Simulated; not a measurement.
## Geometry relaxation, with input and output: C3H6FIn (part 1 of 3)

C3H6FIn, computed with RKS B3LYP-D4/def2-SVP.

The run did not end well.

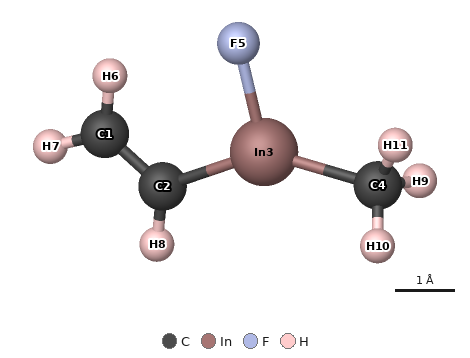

Figure 1. The input geometry (ball-and-stick view, seen at a tilt; atoms are numbered from 1 in the order of the input). Sticks mark near contacts.

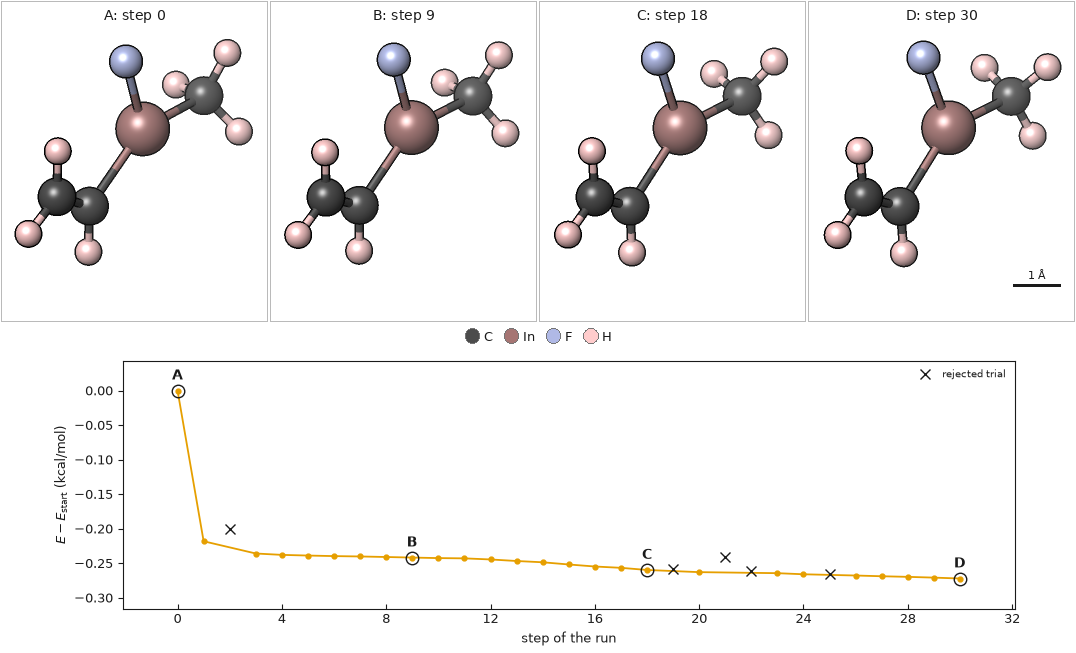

Figure 2. Frames of the relaxation (ball-and-stick view, seen at a tilt) above the curves, on which the letters mark them (the first geometry is step 0 here and step 1 in the log).

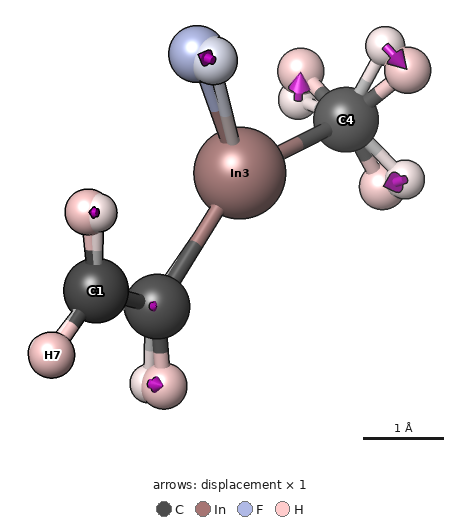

Figure 3. Start (faint) and end (solid) with the displacements as pink arrows, at true length (ball-and-stick view, seen at a tilt). The two geometries are laid on each other by the best rigid fit. The run was cut off at its time limit before the relaxation converged, so the last structure is only a point on the way. H11 moves most after the best rigid fit: 0.43 Å. By element the largest moves are H 0.43 Å, F 0.27 Å, C 0.09 Å, In 0.03 Å. Among the contacts that change: In3–F5 2.008 → 1.995 Å, C1–H6 1.105 → 1.096 Å, C1–H7 1.107 → 1.098 Å, C1–C2 1.348 → 1.341 Å. Over 30 geometry steps the energy falls by 0.27 kcal/mol. Largest force component: 0.3 eV/Å at the start, 0.012 eV/Å at the end. The line search rejected the trial steps at points 2, 19, 21, 22, 25 (counted from 0) and went back. (Atoms are counted from 1 in the order of the input.)

These pictures come from the run below.

## Input
```yaml
crystal:
  periodic: [false, false, false]
  atoms:
    - { symbol: C, position_ang: [-0.591894, 1.767001, 1.780609] }
    - { symbol: C, position_ang: [-1.103308, 0.950012, 0.838602] }
    - { symbol: In, position_ang: [0.283628, -0.281604, -0.242942] }
    - { symbol: C, position_ang: [0.534395, -1.766958, -1.789949] }
    - { symbol: F, position_ang: [2.053364, 0.210604, 0.567458] }
    - { symbol: H, position_ang: [0.493672, 1.799625, 1.982702] }
    - { symbol: H, position_ang: [-1.230244, 2.435073, 2.389858] }
    - { symbol: H, position_ang: [-2.190484, 0.926479, 0.64534] }
    - { symbol: H, position_ang: [0.480433, -1.271424, -2.77921] }
    - { symbol: H, position_ang: [-0.259182, -2.535539, -1.727147] }
    - { symbol: H, position_ang: [1.529609, -2.23327, -1.66532] }
basis:
  gaussian: { orbitals: def2-SVP }
hamiltonian:
  xc: { name: B3LYP }
  dispersion: d4
output:
  forces: true
relax:
  f_tol: 0.003
  max_steps: 120
```

Run as:
```bash
dft run input.yaml --threads 1 --pin off --max-ram 2560MiB --backend cpu --events-out ev --progress --plain --runs-dir out
```

## What the program printed
```
The last accepted step is kept in [file] (removed where the run ends without a failure and the disk answers)
Engine: dft, x86_64-unknown-linux-gnu
Functional definition: B3LYP
  parameter a0 = 0.2
  parameter ax = 0.72
  parameter ac = 0.81
  exchange = (1 - a0 - ax)*slater_x + ax*b88_x + a0*exact_x
  correlation = (1 - ac)*vwn_rpa_c + ac*lyp_c
1332 factors; integrals over basis functions are off by at most 4.4e-4 eV
mean field evaluation 1: about -11084.0160 eV, gradient 7.3e1 eV
mean field evaluation 2: about -11064.2777 eV, gradient 1.2e2 eV
mean field evaluation 4: about -11096.5687 eV, gradient 5.4e0 eV
mean field evaluation 8: about -11096.6636 eV, gradient 2.0e-1 eV
mean field evaluation 16: about -11096.6637 eV, gradient 1.8e-5 eV
mean field -11096.66368283 eV, -407.7948687551 hartree, gradient 1.8e-5 eV, S^2 0.000000; 0 other end points of the search recorded, 0 dependent functions left out
the calculation of the forces begins
reference -11096.66395927 eV, -407.7948789140 hartree; 27, 27 occupied and 85, 85 virtual orbitals, 1332 factors
relax step   1: F+E_penalty+E_count = -11096.98157786 eV  Δ(F+E_penalty+E_count) = +0.000e0 eV  max|allowed force component| = 3.004e-1 eV/Å  Δτ_max = 0.0000 Å  (27 SCF iters, accepted)
these checks for a lower state are left out or cut short: starts, cluster_reference, orbital_swaps, neighbouring_geometries, increment
1332 factors; integrals over basis functions are off by at most 4.2e-4 eV
mean field -11096.67273847 eV, -407.7952015439 hartree, gradient 2.3e-5 eV, S^2 0.000000; 0 other end points of the search recorded, 0 dependent functions left out
[... from here on the field's lines of each further geometry are left out, up to the last ...]
relax step   2: F+E_penalty+E_count = -11096.99103934 eV  Δ(F+E_penalty+E_count) = -9.461e-3 eV  max|allowed force component| = 7.675e-2 eV/Å  Δτ_max = 0.0149 Å  (32 SCF iters, accepted)
relax step   3: F+E_penalty+E_count = -11096.99028575 eV  Δ(F+E_penalty+E_count) = +7.536e-4 eV  max|allowed force component| = 1.147e-1 eV/Å  Δτ_max = 0.0318 Å  (31 SCF iters, rejected (line search))
relax step   4: F+E_penalty+E_count = -11096.99180850 eV  Δ(F+E_penalty+E_count) = -7.692e-4 eV  max|allowed force component| = 1.967e-2 eV/Å  Δτ_max = 0.0159 Å  (32 SCF iters, accepted)
relax step   5: F+E_penalty+E_count = -11096.99189368 eV  Δ(F+E_penalty+E_count) = -8.518e-5 eV  max|allowed force component| = 1.306e-2 eV/Å  Δτ_max = 0.0060 Å  (23 SCF iters, accepted)
relax step   6: F+E_penalty+E_count = -11096.99193569 eV  Δ(F+E_penalty+E_count) = -4.200e-5 eV  max|allowed force component| = 5.642e-3 eV/Å  Δτ_max = 0.0048 Å  (24 SCF iters, accepted)
relax step   7: F+E_penalty+E_count = -11096.99197109 eV  Δ(F+E_penalty+E_count) = -3.540e-5 eV  max|allowed force component| = 7.126e-3 eV/Å  Δτ_max = 0.0086 Å  (24 SCF iters, accepted)
relax step   8: F+E_penalty+E_count = -11096.99199438 eV  Δ(F+E_penalty+E_count) = -2.329e-5 eV  max|allowed force component| = 6.083e-3 eV/Å  Δτ_max = 0.0094 Å  (24 SCF iters, accepted)
relax step   9: F+E_penalty+E_count = -11096.99202762 eV  Δ(F+E_penalty+E_count) = -3.324e-5 eV  max|allowed force component| = 1.102e-2 eV/Å  Δτ_max = 0.0181 Å  (24 SCF iters, accepted)
relax step  10: F+E_penalty+E_count = -11096.99206271 eV  Δ(F+E_penalty+E_count) = -3.509e-5 eV  max|allowed force component| = 2.072e-2 eV/Å  Δτ_max = 0.0168 Å  (24 SCF iters, accepted)
relax step  11: F+E_penalty+E_count = -11096.99209592 eV  Δ(F+E_penalty+E_count) = -3.321e-5 eV  max|allowed force component| = 3.341e-2 eV/Å  Δτ_max = 0.0212 Å  (31 SCF iters, accepted)
relax step  12: F+E_penalty+E_count = -11096.99211276 eV  Δ(F+E_penalty+E_count) = -1.684e-5 eV  max|allowed force component| = 4.248e-2 eV/Å  Δτ_max = 0.0176 Å  (32 SCF iters, accepted)
relax step  13: F+E_penalty+E_count = -11096.99218224 eV  Δ(F+E_penalty+E_count) = -6.948e-5 eV  max|allowed force component| = 3.705e-2 eV/Å  Δτ_max = 0.0114 Å  (24 SCF iters, accepted)
relax step  14: F+E_penalty+E_count = -11096.99227932 eV  Δ(F+E_penalty+E_count) = -9.707e-5 eV  max|allowed force component| = 3.106e-2 eV/Å  Δτ_max = 0.0107 Å  (24 SCF iters, accepted)
relax step  15: F+E_penalty+E_count = -11096.99235898 eV  Δ(F+E_penalty+E_count) = -7.966e-5 eV  max|allowed force component| = 2.265e-2 eV/Å  Δτ_max = 0.0107 Å  (24 SCF iters, accepted)
relax step  16: F+E_penalty+E_count = -11096.99249698 eV  Δ(F+E_penalty+E_count) = -1.380e-4 eV  max|allowed force component| = 2.384e-2 eV/Å  Δτ_max = 0.0409 Å  (31 SCF iters, accepted)
relax step  17: F+E_penalty+E_count = -11096.99262374 eV  Δ(F+E_penalty+E_count) = -1.268e-4 eV  max|allowed force component| = 1.679e-2 eV/Å  Δτ_max = 0.0370 Å  (30 SCF iters, accepted)
relax step  18: F+E_penalty+E_count = -11096.99270659 eV  Δ(F+E_penalty+E_count) = -8.285e-5 eV  max|allowed force component| = 3.438e-2 eV/Å  Δτ_max = 0.0377 Å  (32 SCF iters, accepted)
relax step  19: F+E_penalty+E_count = -11096.99284198 eV  Δ(F+E_penalty+E_count) = -1.354e-4 eV  max|allowed force component| = 3.108e-2 eV/Å  Δτ_max = 0.0238 Å  (31 SCF iters, accepted)
relax step  20: F+E_penalty+E_count = -11096.99280760 eV  Δ(F+E_penalty+E_count) = +3.438e-5 eV  max|allowed force component| = 5.751e-2 eV/Å  Δτ_max = 0.0598 Å  (30 SCF iters, rejected (line search))
relax step  21: F+E_penalty+E_count = -11096.99297840 eV  Δ(F+E_penalty+E_count) = -1.364e-4 eV  max|allowed force component| = 2.342e-2 eV/Å  Δτ_max = 0.0296 Å  (31 SCF iters, accepted)
relax step  22: F+E_penalty+E_count = -11096.99203890 eV  Δ(F+E_penalty+E_count) = +9.395e-4 eV  max|allowed force component| = 1.146e-1 eV/Å  Δτ_max = 0.0974 Å  (30 SCF iters, rejected (line search))
relax step  23: F+E_penalty+E_count = -11096.99288455 eV  Δ(F+E_penalty+E_count) = +9.385e-5 eV  max|allowed force component| = 2.732e-2 eV/Å  Δτ_max = 0.0131 Å  (25 SCF iters, rejected (line search))
relax step  24: F+E_penalty+E_count = -11096.99304346 eV  Δ(F+E_penalty+E_count) = -6.507e-5 eV  max|allowed force component| = 6.705e-3 eV/Å  Δτ_max = 0.0064 Å  (23 SCF iters, accepted)
relax step  25: F+E_penalty+E_count = -11096.99311184 eV  Δ(F+E_penalty+E_count) = -6.837e-5 eV  max|allowed force component| = 1.089e-2 eV/Å  Δτ_max = 0.0261 Å  (31 SCF iters, accepted)
relax step  26: F+E_penalty+E_count = -11096.99310111 eV  Δ(F+E_penalty+E_count) = +1.072e-5 eV  max|allowed force component| = 4.705e-2 eV/Å  Δτ_max = 0.0449 Å  (30 SCF iters, rejected (line search))
relax step  27: F+E_penalty+E_count = -11096.99319018 eV  Δ(F+E_penalty+E_count) = -7.835e-5 eV  max|allowed force component| = 1.234e-2 eV/Å  Δτ_max = 0.0219 Å  (30 SCF iters, accepted)
relax step  28: F+E_penalty+E_count = -11096.99323594 eV  Δ(F+E_penalty+E_count) = -4.576e-5 eV  max|allowed force component| = 3.060e-2 eV/Å  Δτ_max = 0.0372 Å  (30 SCF iters, accepted)
relax step  29: F+E_penalty+E_count = -11096.99327417 eV  Δ(F+E_penalty+E_count) = -3.823e-5 eV  max|allowed force component| = 2.176e-2 eV/Å  Δτ_max = 0.0018 Å  (20 SCF iters, accepted)
the calculation of the forces begins
reference -11096.67573091 eV, -407.7953115139 hartree; 27, 27 occupied and 85, 85 virtual orbitals, 1332 factors
relax step  30: F+E_penalty+E_count = -11096.99332156 eV  Δ(F+E_penalty+E_count) = -4.738e-5 eV  max|allowed force component| = 1.069e-2 eV/Å  Δτ_max = 0.0116 Å  (24 SCF iters, accepted)
these checks for a lower state are left out or cut short: starts, cluster_reference, orbital_swaps, neighbouring_geometries, increment
1332 factors; integrals over basis functions are off by at most 4.2e-4 eV
mean field -11096.67548426 eV, -407.7953024497 hartree, gradient 2.3e-5 eV, S^2 0.000000; 0 other end points of the search recorded, 0 dependent functions left out
the calculation of the forces begins
reference -11096.67576029 eV, -407.7953125936 hartree; 27, 27 occupied and 85, 85 virtual orbitals, 1332 factors
```

Cost: the run behind this (11 atoms in its input) was stopped at its time limit after 7.9 min of wall time on one thread of Intel Xeon at 2.5 GHz (Skylake/Cascade Lake), with a peak memory of 0.28 GiB. The host was shared, and the program was a development build.
